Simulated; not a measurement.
**Single-point calculation of Ga3Se**

System: Ga3Se (4 atoms in the cell).
Method: DFT, r2SCAN, plane waves, PAW, no spin polarisation.

The structure was built on a prototype by a generator; it need not be a known phase. Figures and captions count atoms from 1; the log counts them from 0 in places.

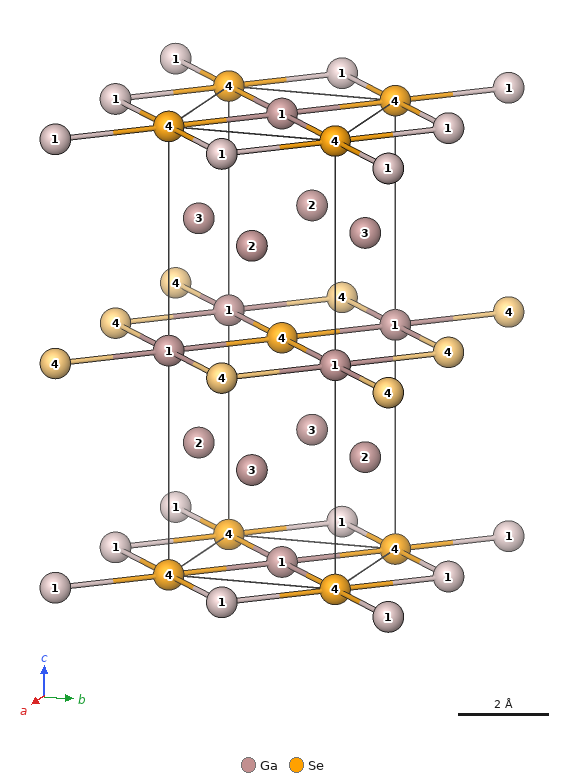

The structure as given in the input (ball-and-stick view of the cell 2 times as large as that of the calculation, set on its symmetry axes, seen slightly off an axis; neighbours outside the cell are drawn fainter; atoms are numbered from 1 in the order of the input).

Input file
```yaml
crystal:
  lattice:
    - [-1.9811547906, 1.9811547906, 5.1727180546]
    - [1.9811547906, -1.9811547906, 5.1727180546]
    - [1.9811547906, 1.9811547906, -5.1727180546]
  atoms:
    - { symbol: Ga, position: [0.5, 0.5, 0.0] }
    - { symbol: Ga, position: [0.25, 0.75, 0.5] }
    - { symbol: Ga, position: [0.75, 0.25, 0.5] }
    - { symbol: Se, position: [0.0, 0.0, 0.0] }
basis:
  ecutwfc: 500
kpoints:
  mp_grid: { grid: [16, 16, 16] }
hamiltonian:
  xc: r2scan
scf:
  occupations: { method: tetrahedron_uncorrected }
output:
  forces: true
  eigenvalues: true
  stress: true
```

Run on 1 thread of Intel Xeon (Granite Rapids), 192 GiB of memory available, shared host.

Command:
```bash
dft run input.yaml --threads 1 --pin off --max-ram 2560MiB --backend cpu --events-out ev --progress --plain --runs-dir out
```

What the program printed
```
basis.fft_grid_basis auto: the FFT boxes are laid along the combinations [[1, 0, 1], [0, 1, 1], [0, 0, 1]] of the cell's own vectors, 3.962, 3.962 and 5.883 Å long. The dense box has 30×30×45 points. Along the cell's own vectors, as sized, it would have 45×45×45, 2.25 times as many. Of the 16 symmetry operations that the crystal satisfies within crystal.symmetry.tolerance (time reversal apart; of a slab, those that keep its plane) the dense box along the cell's own vectors carries 16, and the one as laid loses 12 of those. basis.fft_grid_basis: typed keeps the cell's own vectors: state it where this run's energies or levels are differenced outside the engine with another run's, or held beside a run that keeps those vectors.
Engine: dft, x86_64-unknown-linux-gnu
Pseudopotentials: kind: paw
Pseudopotential: Ga, paw, valence charge 13, recommended cutoff 500 eV (meta_gga), Ga.paw
Pseudopotential: Se, paw, valence charge 16, recommended cutoff 500 eV (meta_gga), Se.paw
Functional definition: r2SCAN
  parameter k0 = 0.174
  parameter k1 = 0.065
  parameter a1 = 4.9479
  exchange = r2scan_x(k0 = k0, k1 = k1, a1 = a1)
  correlation = r2scan_c
Crystal: 4 atoms, lattice volume = 81.211 Å³
Basis set: ecut = 500 eV, 2043 PW (Γ), FFT grids on a1+a3, a2+a3, a3, exchange–correlation on 120×120×180 points (64 copies of the dense FFT grid, shifted against one another)
Bands: 33, of which v1, the nominal top of the filled ones, is band 28 counted from 1 (27 counted from 0)
Symmetry: 16 space group operations
Space group: I4/mmm (ITA 139), of the structure as read, at distance tolerance 4.3e-5 Å
k-points: 349 of 4096
Non-local potential: Ga, projectors of the file, l = 0: 2, l = 1: 2, l = 2: 3, l = 3: 1
Non-local potential: Se, projectors of the file, l = 0: 2, l = 1: 2, l = 2: 3, l = 3: 1
PAW form: soft (Blöchl's): semilocal exchange-correlation on the pseudo side does not see the compensation charge
PAW frozen core: Ga, regenerated for the run's functional (the file was generated under x = pbe(κ = 0.804, μ = 0.2195149727645171), c = pbe(β = 0.06672455060314922))
PAW frozen core: Se, regenerated for the run's functional (the file was generated under x = pbe(κ = 0.804, μ = 0.2195149727645171), c = pbe(β = 0.06672455060314922))
PAW one-centre angular grid: Ga, 590 points (default); XC on 160 Gauss nodes
PAW one-centre angular grid: Se, 590 points (default); XC on 160 Gauss nodes
Initial density: superposition of atomic densities (neutral atoms: chi_scale 0, normalization atom), corrected by the library's trained network
Initial wavefunctions: pseudopotential atomic-orbital guess
Functional: x = r2scan, c = r2scan; τ floored in thin density (d = 2e-4 eV/Å³)
SCF iter   1: F=—  HF=-16848.597278 eV  |F-HF|=—  |Δ(HF+E_count)|=         —  Δρ=9.21e-3  dr2=3.86e-2  dr2_τ=1.75e-3  ethr=1.77e-3  ⟨swp⟩=6.5  Hψ=42995  notcnv=0
preconditioner: auto → Kerker (q_TF=auto, 2.557 Å⁻¹)  [metal: no gap  n_scr=32 (ndim 8)  ℏωp=27.6 eV  f_vac=0.000]
SCF iter   2: F=—  HF=-16848.620530 eV  |F-HF|=—  |Δ(HF+E_count)|=   2.33e-2  Δρ=3.37e-3  dr2=1.08e-2  dr2_τ=1.21e-4  ethr=7.02e-5  ⟨swp⟩=2.0  Hψ=24079  notcnv=0  defer=321
SCF iter   3: F=—  HF=-16848.620760 eV  |F-HF|=—  |Δ(HF+E_count)|=   2.31e-4  Δρ=2.39e-3  dr2=4.96e-3  dr2_τ=2.56e-5  ethr=1.96e-5  ⟨swp⟩=3.0  Hψ=20525  notcnv=0  defer=321
SCF iter   4: F=—  HF=-16848.621098 eV  |F-HF|=—  |Δ(HF+E_count)|=   3.37e-4  Δρ=5.73e-4  dr2=2.43e-4  dr2_τ=3.14e-6  ethr=9.02e-6  ⟨swp⟩=2.1  Hψ=15435  notcnv=0  defer=321
SCF iter   5: F=—  HF=-16848.621240 eV  |F-HF|=—  |Δ(HF+E_count)|=   1.43e-4  Δρ=2.35e-4  dr2=6.07e-5  dr2_τ=6.39e-7  ethr=4.42e-7  ⟨swp⟩=2.1  Hψ=22442  notcnv=0  defer=321
SCF iter   6: F=—  HF=-16848.621259 eV  |F-HF|=—  |Δ(HF+E_count)|=   1.84e-5  Δρ=9.97e-5  dr2=9.75e-6  dr2_τ=3.59e-7  ethr=1.10e-7  ⟨swp⟩=2.1  Hψ=22437  notcnv=0  defer=321
SCF iter   7: F=—  HF=-16848.621263 eV  |F-HF|=—  |Δ(HF+E_count)|=   4.15e-6  Δρ=3.09e-5  dr2=1.02e-6  dr2_τ=1.76e-8  ethr=1.77e-8  ⟨swp⟩=2.8  Hψ=22933  notcnv=0  defer=321
SCF iter   8: F=—  HF=-16848.621263 eV  |F-HF|=—  |Δ(HF+E_count)|=   3.98e-7  Δρ=1.92e-5  dr2=4.69e-7  dr2_τ=6.77e-9  ethr=1.85e-9  ⟨swp⟩=2.2  Hψ=20709  notcnv=0  defer=321
SCF iter   9: F=-16848.621263 eV  HF=-16848.621263 eV  |F-HF|=1.26e-8  |Δ(HF+E_count)|=   1.09e-7  Δρ=8.99e-6  dr2=8.82e-8  dr2_τ=3.10e-10  ethr=1.82e-10  ⟨swp⟩=4.6  Hψ=55107  notcnv=0
SCF 1 converged in 9 iterations: F = -16848.621263 eV  dr2 = 8.82e-8
  greatest PAW one-centre occupation: 1.000 electrons in one spin orbital (limit 2), on the Se atom at site 3 (counted from 0), in its partial waves of l = 2
```

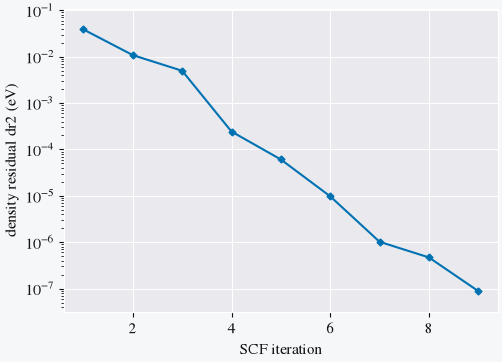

Convergence of the self-consistent field: density residual dr2 against the SCF iteration. The residual falls at every step.

```
SCF converged after 9 iterations
Free energy (F): -16848.621263 eV
Harris-Foulkes:  -16848.621263 eV  (|F-HF|=1.26e-8)
Internal energy: -16848.621261 eV  (E = F + TS)
E sigma→0 (E₀):  -16848.621263 eV
Entropy (-TS):   -0.000002 eV (-0.001 meV/atom)
Fermi energy:    9.335847 eV
--- Per-component energies (eV) ---
  E_band       = -517.869782
  E_kinetic    = 459.523658
  E_local      = -7665.574818  (includes V_loc(G=0)·N_el)
  E_nonlocal   = 675.617117
  E_hartree    = 3663.005749
  E_xc         = -285.366459
  E_vxc        = -284.375653  (∫ρ·V_xc dr)
  E_paw        = -7922.849002  (= ΣΔE_a)
  E_vpaw       = -1044.108853  (= ΣTr[D̂ρ^β])
  E_aug_tail   = -0.000324  (compensation charges beyond the density's cutoff)
  E_vtau       = 15.038640  (kinetic-family band-sum trace: ∫τ·v_τ [+ j·A + Jᵃ·Aᵃ] dr)
  E_ewald      = -5769.253202
  E_core_change = -3.723980  (= ΣΔE_core)
  E_smearing   = -0.000002  (= −TS)
  E_closure    = 0.000000  (closes the sum)
  Σ components = -16848.621263   (vs F -16848.621263, Δ=0.00e0)
--- Forces (eV/Å), atoms counted from 1 ---
  atom   1  Ga     0.00000000     0.00000000     0.00000000
  atom   2  Ga    -0.00000000     0.00000000     0.00000000
  atom   3  Ga     0.00000000     0.00000000    -0.00000000
  atom   4  Se     0.00000000     0.00000000    -0.00000000
  max |Σ_I F_I| component: 3.47e-18 eV/Å
--- Stress (GPa, compression-positive) ---
        0.250223       0.000000       0.000000
        0.000000       0.250223      -0.000000
        0.000000      -0.000000      -0.244491
  P = ⅓ Tr σ = 0.0853 GPa (0.853 kbar)
--- Band table (eV; the first three rows and the last of 349) ---
  k-point 0: bands = ["-39.4126", "-39.4102", "-39.3950", "-39.3950", "-39.3913", "-6.3865", "-6.3240", "-6.2721", "-6.2119", "-6.2119", "-6.0881", "-6.0881", "-6.0807", "-6.0766", "-5.9898", "-5.9829", "-5.9632", "-5.9632", "-5.9580", "-5.8423", "-5.0500", "0.9058", "4.1951", "6.0628", "6.3124", "6.3124", "9.1704", "9.3871", "9.3871", "10.4274", "12.1841", "15.7062", "15.7062"]
  k-point 1: bands = ["-39.4126", "-39.4101", "-39.3950", "-39.3950", "-39.3913", "-6.3781", "-6.3173", "-6.2650", "-6.2158", "-6.2064", "-6.0935", "-6.0885", "-6.0795", "-6.0703", "-5.9888", "-5.9848", "-5.9650", "-5.9635", "-5.9623", "-5.8538", "-5.0148", "0.9303", "4.2668", "5.3055", "6.1605", "7.2663", "8.0888", "8.8027", "10.6360", "11.0147", "12.3732", "14.7234", "15.8344"]
  k-point 2: bands = ["-39.4126", "-39.4101", "-39.3950", "-39.3950", "-39.3913", "-6.3597", "-6.2936", "-6.2447", "-6.2251", "-6.1906", "-6.1093", "-6.0964", "-6.0822", "-6.0478", "-5.9910", "-5.9869", "-5.9730", "-5.9693", "-5.9660", "-5.8839", "-4.9046", "0.9981", "4.4749", "4.6852", "5.7752", "7.0753", "7.9690", "8.4368", "11.7994", "12.1483", "12.8387", "13.0130", "16.2248"]
  k-point 348: bands = ["-39.4126", "-39.4102", "-39.3950", "-39.3950", "-39.3913", "-6.3855", "-6.3026", "-6.2981", "-6.2311", "-6.2311", "-6.1025", "-6.0762", "-6.0762", "-6.0667", "-5.9839", "-5.9638", "-5.9596", "-5.9521", "-5.9521", "-5.8423", "-4.8316", "-0.4174", "4.8648", "5.9049", "5.9049", "8.2424", "8.7588", "10.5549", "10.5549", "11.3937", "13.3522", "14.7130", "15.7905"]
```

Results in brief

- outcome: converged
- space group (tolerance 0.01 Å): I4/mmm (139)
- electrons treated: 55
- free energy: −16848.6213 eV
- Fermi energy: 9.336 eV
- gap on the k-point mesh: none (metallic)
- pressure: 0.09 GPa
- largest force (length of the vector): under 0.001 eV/Å
- wall time: 54 s
- peak memory: 1.2 GiB

Remarks

Settings chosen away from the usual ones: scf.occupations.width removed; scf.occupations.method set to tetrahedron_uncorrected (from gaussian).
